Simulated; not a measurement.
## SrSe4S (built on the sites of a database entry of SrSO4): from the cell to its phonons

Task: relax SrSe4S (built on the sites of a database entry of SrSO4), then find its harmonic phonons.

Calculated with an electronic-structure code; DFT PBE, scalar-relativistic, plane waves, norm-conserving pseudopotentials.

The structure was built from a prototype and need not be the compound's stable phase.

### Step 1. Starting point

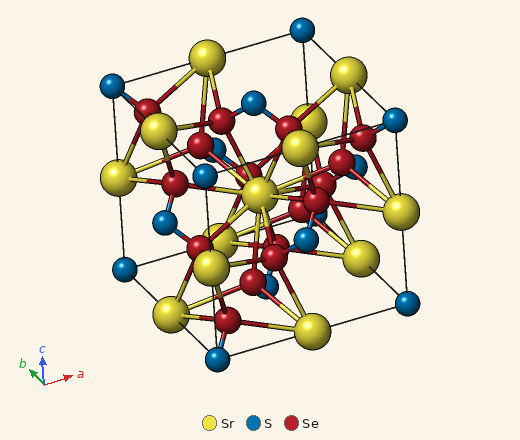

Start, viewed from a free direction; strontium yellow, sulfur blue, selenium red. This picture shows the conventional cell, with its axes. Bonds to atoms that aren't drawn are left out. Some periodic images of atoms are drawn too.

### Step 2. Rough relaxation

The start is far from rest, so a relaxation with loose tolerances brings it close first.

Input file input.yaml:

```yaml
crystal:
  lattice:
    - [0.0, 4.0888, 4.0888]
    - [4.0888, 0.0, 4.0888]
    - [4.0888, 4.0888, 0.0]
  atoms:
    - { symbol: Sr, position: [0.5, 0.5, 0.5] }
    - { symbol: S, position: [0.0, 0.0, 0.0] }
    - { symbol: Se, position: [0.881057, 0.881057, 0.881057] }
    - { symbol: Se, position: [0.356829, 0.881057, 0.881057] }
    - { symbol: Se, position: [0.881057, 0.356829, 0.881057] }
    - { symbol: Se, position: [0.881057, 0.881057, 0.356829] }
kpoints:
  mp_grid: { grid: [4, 4, 4] }
hamiltonian:
  xc: pbe
  pseudopotentials: { kind: nc }
scf:
  occupations: { method: gaussian, width: 0.1 }
output:
  forces: true
  stress: true
  eigenvalues: true
relax:
  adjacent_minimum: "off"
  f_tol: 0.05
  max_steps: 80
  cell: { stress_tol: 0.5 }
```

Command:

```console
$ dft run input.yaml --threads 8 --pin off --max-ram 14336MiB --backend cpu --events-out ev --progress --plain --runs-dir out
```

Numbers of over 12 decimals in the logs are rounded to 6 here.

The program printed:

```text
The last accepted step is kept in <dir> (removed where the run ends without a failure and the disk answers)
Engine: dft, x86_64-unknown-linux-gnu
Pseudopotentials: kind: nc
Pseudopotential: Sr, nc, valence charge 10, recommended cutoff 925.187132 eV (normal), Sr.nc.paw (PseudoDojo's, or run here from an input of PseudoDojo's: the run reads no file of this project's for it)
[...]
- [0, 4.757387, 4.757387]
    - [4.757387, 0, 4.757387]
    - [4.757387, 4.757387, 0]
  atoms:
    - { symbol: Sr, position: [0.500000, 0.5, 0.5] }
    - { symbol: S, position: [4.065846534788789e-19, -5.921993865888014e-19, -9.987840400676807e-19] }
    - { symbol: Se, position: [0.863636, 0.863636, 0.863636] }
    - { symbol: Se, position: [0.409091, 0.863636, 0.863636] }
    - { symbol: Se, position: [0.863636, 0.409091, 0.863636] }
    - { symbol: Se, position: [0.863636, 0.863636, 0.409091] }
[key lines of the parts left out:]
SCF converged after 6 iterations
Free energy (F): -14427.578255 eV
Fermi energy:    5.052444 eV
P = ⅓ Tr σ = 0.1326 GPa (1.326 kbar)
```

Elapsed: 12 s, on 8 threads of AMD EPYC 9R45 (Zen 5), shared host; peak memory 1.9 GiB; 81 s of CPU time.

Step by step:

```csv
step,energy less that of the first step (eV),largest force component (eV/Å),pressure (GPa),volume (Å³)
1,0.0000,14.7332,77.58,136.72
2,-14.0928,2.8444,31.77,147.01
3,-17.1490,1.6976,14.30,169.12
4,-18.3048,0.7130,0.28,190.49
5,-18.4177,0.3352,-0.01,190.05
6,-18.4492,0.0021,-0.03,189.54
7*,-18.8892,0.0022,5.43,189.54
8,-19.2303,0.0239,1.67,205.46
9,-19.2395,0.0580,-1.24,223.70
10,-19.2785,0.0185,-0.03,215.35
11*,-19.2876,0.0185,0.13,215.35
```

Relaxation steps marked * repeat the geometry before them on a plane-wave basis chosen anew for their cell, so energy and pressure can jump there.

Forces are held to the 24 operations that the run works with; a distortion that breaks them can't arise in this run.

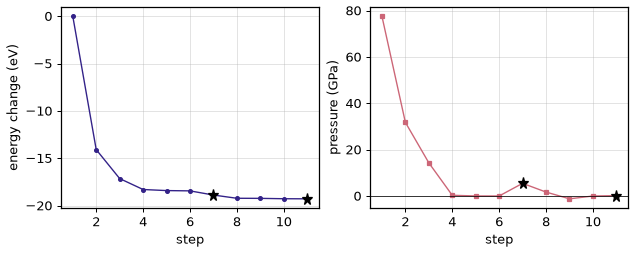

Energy and pressure along the relaxation. Stars mark steps on a basis chosen anew.

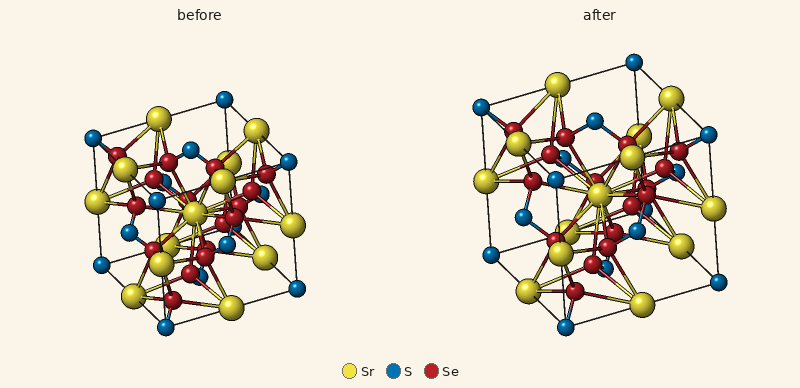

Before and after, at one scale. Bonds to atoms that aren't drawn are left out.

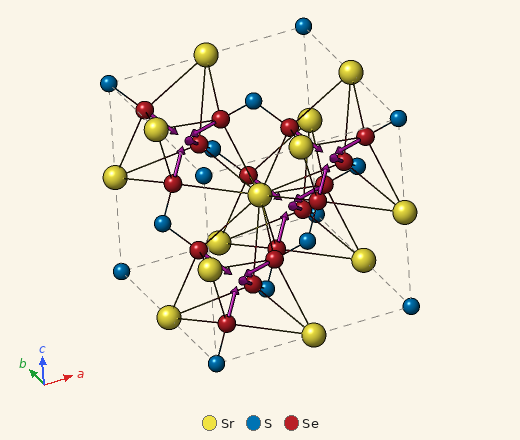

Displacements in the relaxation, exaggerated, measured against the changing cell; the longest in the cell stands for 0.29 Å. Bonds to atoms that aren't drawn are left out. Some periodic images of atoms are drawn too.

```csv
cell as run,before,after,change
a (Å),5.782,6.728,+16.4 %
b (Å),5.782,6.728,+16.4 %
c (Å),5.782,6.728,+16.4 %
volume (Å³/atom),22.79,35.89,+57.5 %
```

The atoms that moved most (Å, as changes of fractional coordinates times the final cell):

```csv
atom,dx,dy,dz,length
Se3,-0.166,-0.166,-0.166,0.287
Se5,0.166,-0.166,0.166,0.287
Se6,0.166,0.166,-0.166,0.287
Se4,-0.166,0.166,0.166,0.287
```

This step gave:

| Property | Result |
| --- | --- |
| pressure | 0.1326 GPa |
| volume per atom | 35.89 Å³ |
| gap on the k-mesh | 0 eV |

In this step the volume went from 22.79 to 35.89 Å³/atom.

### Step 3. Relaxation

Harmonic phonons are second derivatives at a point where the forces vanish, and they are wanted at zero stress, so atoms and cell are relaxed first.

Input file input.yaml:

```yaml
crystal:
  lattice:
    - [0.0, 4.7573865845, 4.7573865845]
    - [4.7573865845, 0.0, 4.7573865845]
    - [4.7573865845, 4.7573865845, 0.0]
  atoms:
    - { symbol: Sr, position: [0.5, 0.5, 0.5] }
    - { symbol: S, position: [0.0, 0.0, 0.0] }
    - { symbol: Se, position: [0.8636362958, 0.8636362958, 0.8636362958] }
    - { symbol: Se, position: [0.4090911127, 0.8636362958, 0.8636362958] }
    - { symbol: Se, position: [0.8636362958, 0.4090911127, 0.8636362958] }
    - { symbol: Se, position: [0.8636362958, 0.8636362958, 0.4090911127] }
kpoints:
  mp_grid: { grid: [8, 8, 8] }
hamiltonian:
  xc: pbe
  pseudopotentials: { kind: nc }
scf:
  occupations: { method: gaussian, width: 0.1 }
output:
  forces: true
  stress: true
  eigenvalues: true
  write_density: true
  write_potential: true
  elf: true
  volumetric_format: npy
relax:
  adjacent_minimum: "off"
  f_tol: 0.005
  max_steps: 80
  cell: { stress_tol: 0.05 }
```

The program printed:

```text
[...]
Crystal: 6 atoms, lattice volume = 215.345 Å³
Basis set: ecut = 1170.089609 eV, 19603 PW (Γ), exchange–correlation on 160×160×160 points (8 copies of the dense FFT grid, shifted against one another)
Bands: 48, of which v1, the nominal top of the filled ones, is band 40 counted from 1 (39 counted from 0)
Symmetry: 24 space group operations
[...]
k-points: 29 of 512 (time reversal used)
[...]
SCF iter   1: F=—  HF=-14429.542866 eV  |F-HF|=—  |Δ(HF+E_count)|=         —  Δρ=3.65e-2  dr2=6.98e0  ethr=3.10e-3  ⟨swp⟩=8.5  Hψ=6401  notcnv=0
[...]
SCF iter   8: F=-14427.560425 eV  HF=-14427.560425 eV  |F-HF|=8.57e-10  |Δ(HF+E_count)|=   7.27e-8  Δρ=1.14e-6  dr2=1.90e-9  ethr=1.25e-10  ⟨swp⟩=11.1  Hψ=10171  notcnv=0
SCF 1 converged in 8 iterations: F = -14427.560425 eV  dr2 = 1.90e-9
relax step   1: F+E_penalty+E_count = -14427.56042514 eV  Δ(F+E_penalty+E_count) = +0.000e0 eV  max|allowed force component| = 7.826e-2 eV/Å  Δτ_max = 0.0000 Å  P = +0.167 GPa  Ω = 215.345 Å³  (8 SCF iters, dr2 threshold 1.00e-7 eV, accepted)
Crystal: 6 atoms, lattice volume = 214.607 Å³
Basis set: ecut = 1170.089609 eV, 19579 PW (Γ), exchange–correlation on 160×160×160 points (8 copies of the dense FFT grid, shifted against one another)
[...]
SCF iter   4: F=-14427.563445 eV  HF=-14427.563445 eV  |F-HF|=1.06e-8  |Δ(HF+E_count)|=   1.28e-6  Δρ=1.04e-5  dr2=1.54e-7  ethr=4.78e-10  ⟨swp⟩=14.1  Hψ=13016  notcnv=0
SCF 2 converged in 4 iterations: F = -14427.563445 eV  dr2 = 1.54e-7
relax step   2: F+E_penalty+E_count = -14427.56344489 eV  Δ(F+E_penalty+E_count) = -3.020e-3 eV  max|allowed force component| = 3.017e-2 eV/Å  Δτ_max = 0.0102 Å  P = +0.199 GPa  Ω = 214.607 Å³  energy of the carried Pulay correction = +2.692e-5 eV  (4 SCF iters, dr2 threshold 3.83e-7 eV, accepted)
Crystal: 6 atoms, lattice volume = 215.469 Å³
[...]
SCF iter   4: F=-14427.564523 eV  HF=-14427.564523 eV  |F-HF|=7.58e-9  |Δ(HF+E_count)|=   5.01e-7  Δρ=5.59e-6  dr2=5.15e-8  ethr=1.24e-10  ⟨swp⟩=13.8  Hψ=12562  notcnv=0
SCF 3 converged in 4 iterations: F = -14427.564523 eV  dr2 = 5.15e-8
relax step   3: F+E_penalty+E_count = -14427.56452293 eV  Δ(F+E_penalty+E_count) = -1.078e-3 eV  max|allowed force component| = 3.174e-3 eV/Å  Δτ_max = 0.0041 Å  P = +0.037 GPa  Ω = 215.469 Å³  energy of the carried Pulay correction = -4.524e-6 eV  (4 SCF iters, dr2 threshold 9.91e-8 eV, accepted)
[...]
SCF iter   1: F=—  HF=-14427.563934 eV  |F-HF|=—  |Δ(HF+E_count)|=         —  Δρ=9.95e-6  dr2=7.57e-8  ethr=1.28e-6  ⟨swp⟩=4.2  Hψ=10716  notcnv=0
eigensolver tolerance schedule: the retry pair's looser diagonalisation over-reported the residual by 13531.78 of it (diagonalisation noise at an unbounded share of the residual, at the tolerance the schedule requests for it); recorded, not acted on — ethr = c·dr2/N_el stays at c = 1.0e-1
[...]
SCF iter   2: F=—  HF=-14427.564527 eV  |F-HF|=—  |Δ(HF+E_count)|=   5.94e-4  Δρ=7.77e-6  dr2=3.11e-8  ethr=9.46e-11  ⟨swp⟩=4.1  Hψ=3997  notcnv=0
[...]
SCF iter   5: F=-14427.564527 eV  HF=-14427.564527 eV  |F-HF|=1.09e-11  |Δ(HF+E_count)|=  9.28e-11  Δρ=1.26e-7  dr2=1.05e-11  ethr=1.00e-12  ⟨swp⟩=11.8  Hψ=8840  notcnv=0
SCF 4 converged in 5 iterations: F = -14427.564527 eV  dr2 = 1.05e-11
relax step   4: F+E_penalty+E_count = -14427.56452727 eV  Δ(F+E_penalty+E_count) = -4.344e-6 eV  max|allowed force component| = 3.198e-3 eV/Å  Δτ_max = 0.0000 Å  P = +0.037 GPa  Ω = 215.469 Å³  stress off target by 3.71e-2 GPa  SCF on the basis re-selected at this cell (its energy is not comparable with the rows above)  (5 SCF iters)
[...]
WARN: The input density's exchange-correlation potential varies sharply where the density is thin. Do not read a vacuum level from v_tot or v_xc, or from such a field of the output density. On a cell that repeats whose density bears no net charge and no dipole along the vacuum's axis use v_es (v_loc + v_h of the components); under efield.dipole_correction with no amplitude use v_es + v_field, which holds any external [...]
SCF converged after 5 iterations
Free energy (F): -14427.564527 eV
[...]
Internal energy: -14427.540106 eV  (E = F + TS)
E sigma→0 (E₀):  -14427.552317 eV
Entropy (-TS):   -0.024421 eV (-4.070 meV/atom)
Fermi energy:    5.085282 eV
[...]
--- Forces (eV/Å), atoms counted from 1 ---
  atom   1  Sr    -0.00000000    -0.00000000    -0.00000000
  atom   2  S     -0.00000000    -0.00000000    -0.00000000
  atom   3  Se    -0.00319794    -0.00319794    -0.00319794
  atom   4  Se    -0.00319794     0.00319794     0.00319794
  atom   5  Se     0.00319794    -0.00319794     0.00319794
  atom   6  Se     0.00319794     0.00319794    -0.00319794
  max |Σ_I F_I| component: 2.17e-16 eV/Å
--- Stress (GPa, compression-positive) ---
        0.037104      -0.000000      -0.000000
       -0.000000       0.037104       0.000000
       -0.000000       0.000000       0.037104
  P = ⅓ Tr σ = 0.0371 GPa (0.371 kbar)
--- Band table (eV; the first three rows and the last of 29) ---
  k-point 0: bands = [... 36 lower, 3.6081, 3.6081, 5.2833, 5.2833, 5.2833, 6.2437, 6.9594, 6.9594, ... 4 higher]
  k-point 1: bands = [... 36 lower, 3.5464, 3.7920, 5.0768, 5.0768, 5.2858, 6.4286, 7.0866, 7.1455, ... 4 higher]
  k-point 2: bands = [... 36 lower, 3.3497, 4.1347, 4.7299, 4.7299, 5.2920, 6.6419, 7.4526, 7.4526, ... 4 higher]
  k-point 28: bands = [... 36 lower, 3.3303, 4.0285, 4.0953, 4.1580, 6.4079, 6.7774, 7.4390, 8.0045, ... 4 higher]
--- Relaxed structure (3 steps of the walk, 3 accepted, 1 SCFs on fresh bases) ---
[...]
cell:  # Å, volume = 215.4695 Å³
    - [0, 4.758301, 4.758301]
    - [4.758301, 0, 4.758301]
    - [4.758301, 4.758301, 0]
  atoms:
    - { symbol: Sr, position: [0.5, 0.5, 0.5] }
    - { symbol: S, position: [1.2154596499913454e-19, 0, 0] }
    - { symbol: Se, position: [0.862767, 0.862767, 0.862767] }
    - { symbol: Se, position: [0.411700, 0.862767, 0.862767] }
    - { symbol: Se, position: [0.862767, 0.411700, 0.862767] }
    - { symbol: Se, position: [0.862767, 0.862767, 0.411700] }
```

Wall time 19 s (8 threads); peak memory 2.5 GiB.

The steps of the relaxation:

```csv
step,energy less that of the first step (eV),largest force component (eV/Å),pressure (GPa),volume (Å³)
1,0.0000,0.0783,0.17,215.35
2,-0.0030,0.0302,0.20,214.61
3,-0.0041,0.0032,0.04,215.47
4*,-0.0041,0.0032,0.04,215.47
```

Relaxation steps marked * repeat the geometry before them on a plane-wave basis chosen anew for their cell, so energy and pressure can jump there.

The run keeps the 24 symmetry operations that it works with, so distortions that break them were not tested.

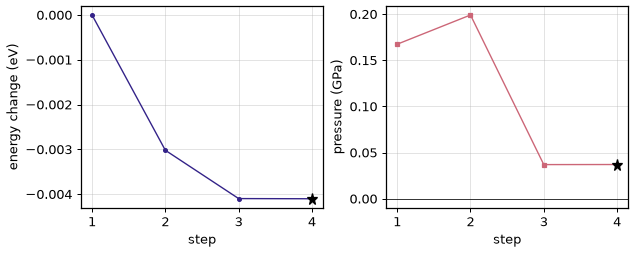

Energy and pressure along the relaxation. Stars mark steps on a basis chosen anew.

```csv
"conventional cell, symmetrised",before,after,change
a (Å),9.515,9.517,+0.0 %
b (Å),9.515,9.517,+0.0 %
c (Å),9.515,9.517,+0.0 %
volume (Å³/atom),35.89,35.91,+0.1 %
```

The atoms that moved most (Å, as changes of fractional coordinates times the final cell):

```csv
atom,dx,dy,dz,length
Se3,-0.008,-0.008,-0.008,0.014
Se6,0.008,0.008,-0.008,0.014
Se5,0.008,-0.008,0.008,0.014
Se4,-0.008,0.008,0.008,0.014
```

Numbers from this step:

- pressure: 0.03710 GPa
- volume per atom: 35.91 Å³

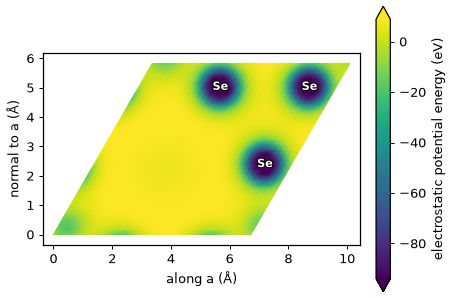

Electrostatic potential energy in the ac plane of the cell as run, not the conventional one, at fractional y = 0.863, with atoms of Se within 0.2 Å of it. With pseudopotentials it is smooth inside the atoms' cores, unlike the true potential.

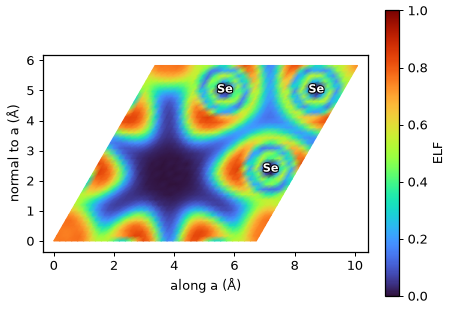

ELF in the ac plane of the cell as run, not the conventional one, at fractional y = 0.863, with atoms of Se within 0.2 Å of it. It is the smooth field of the valence electrons, not physical close to the nuclei.

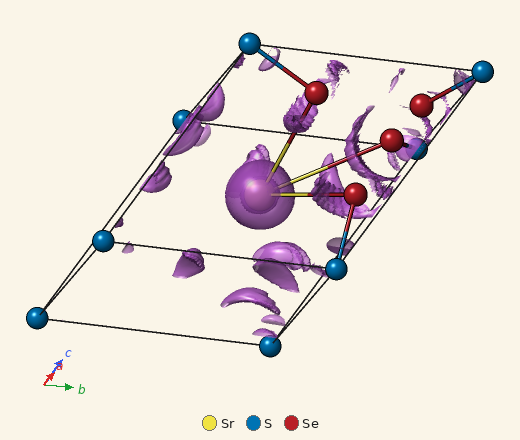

Surface of ELF = 0.82. Drawn on the cell as run, not the conventional one. Bonds to atoms that aren't drawn are left out.

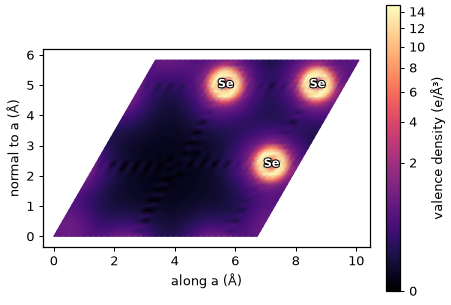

Valence density in the ac plane of the cell as run, not the conventional one, at fractional y = 0.863, with atoms of Se within 0.2 Å of it. It is the smooth field of the valence electrons, not physical close to the nuclei. The colour scale is stretched toward low values.

In this step the volume went from 35.89 to 35.91 Å³/atom.

### Step 4. Relaxing to small forces for the phonons

Phonons need a cell at rest on their own settings, so the relaxation is repeated with tight tolerances on forces and stress, using the mesh and the filling of the phonon run that follows.

Input file input.yaml:

```yaml
crystal:
  lattice:
    - [0.0, 4.7583012261, 4.7583012261]
    - [4.7583012261, 0.0, 4.7583012261]
    - [4.7583012261, 4.7583012261, 0.0]
  atoms:
    - { symbol: Sr, position: [0.5, 0.5, 0.5] }
    - { symbol: S, position: [0.0, 0.0, 0.0] }
    - { symbol: Se, position: [0.8627665037, 0.8627665037, 0.8627665037] }
    - { symbol: Se, position: [0.411700489, 0.8627665037, 0.8627665037] }
    - { symbol: Se, position: [0.8627665037, 0.411700489, 0.8627665037] }
    - { symbol: Se, position: [0.8627665037, 0.8627665037, 0.411700489] }
kpoints:
  mp_grid: { grid: [8, 8, 8] }
hamiltonian:
  xc: pbe
  pseudopotentials: { kind: nc }
scf:
  occupations: { method: methfessel_paxton, width: 0.2 }
output:
  forces: true
  stress: true
  eigenvalues: true
relax:
  adjacent_minimum: "off"
  f_tol: 0.001
  max_steps: 60
  cell: { stress_tol: 0.01 }
```

The program printed:

```text
[...]
Crystal: 6 atoms, lattice volume = 215.469 Å³
Basis set: ecut = 1170.089609 eV, 19603 PW (Γ), exchange–correlation on 160×160×160 points (8 copies of the dense FFT grid, shifted against one another)
Bands: 48, of which v1, the nominal top of the filled ones, is band 40 counted from 1 (39 counted from 0)
Symmetry: 24 space group operations
[...]
cell:  # Å, volume = 215.6455 Å³
    - [0, 4.759597, 4.759597]
    - [4.759597, 0, 4.759597]
    - [4.759597, 4.759597, 0]
  atoms:
    - { symbol: Sr, position: [0.5, 0.5, 0.5] }
    - { symbol: S, position: [0, 0, 0] }
    - { symbol: Se, position: [0.862803, 0.862803, 0.862803] }
    - { symbol: Se, position: [0.411592, 0.862803, 0.862803] }
    - { symbol: Se, position: [0.862803, 0.411592, 0.862803] }
    - { symbol: Se, position: [0.862803, 0.862803, 0.411592] }
[key lines of the parts left out:]
SCF converged after 7 iterations
Free energy (F): -14427.555051 eV
Fermi energy:    5.063846 eV
P = ⅓ Tr σ = 0.0013 GPa (0.013 kbar)
```

The job ended after 18 s (8 threads; peak memory 2.5 GiB).

Little changed from the start: no atom moved by 0.005 Å and no cell edge by 0.1 %.

Numbers from this step:

* pressure: 0.001272 GPa
* volume per atom: 35.94 Å³

The largest force component left is 0.30 meV/Å and the pressure is 0.001 GPa, within the tolerances set. The cell now holds 35.94 Å³/atom.

[end of part 1 of 2]

[Logs are printed without paths, hosts, clocks, repeated set-up lines and the standing remarks that a program may print on its own settings, such as how far it seeks lower states.]

[Hosts, paths, dates, database ids (printed as entryN), source tags and the programs' standing remarks are cut or masked in the printed files.]
